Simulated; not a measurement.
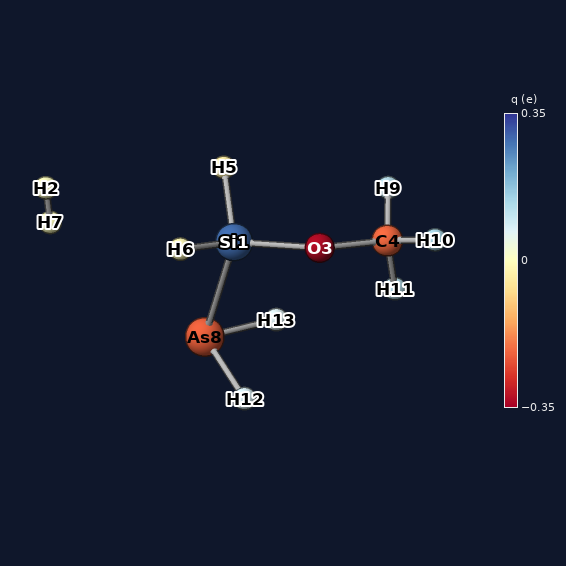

Atoms are coloured by their Mulliken charges. Computed geometry: PBE0-D4/def2-TZVP optimisation. No frequency run is at hand to confirm it as a minimum. Method: RKS PBE0-D4/def2-TZVP.

List the Mulliken charges.

| atom | value (e) |
| --- | --- |
| Si1 | 0.28 |
| H2 | 0.00 |
| O3 | −0.33 |
| C4 | −0.21 |
| H5 | −0.03 |
| H6 | −0.01 |
| H7 | 0.00 |
| As8 | −0.22 |
| H9 | 0.12 |
| H10 | 0.14 |
| H11 | 0.12 |
| H12 | 0.07 |
| H13 | 0.07 |

Mulliken values depend strongly on the basis set and can even reverse the polarity of a bond.

A run of the PBE0-D4/def2-TZVP calculation behind this (13 atoms in its input) took 75 s of wall time on 8 threads of Arm Neoverse V1. The host was shared with other jobs. The program was a development build.
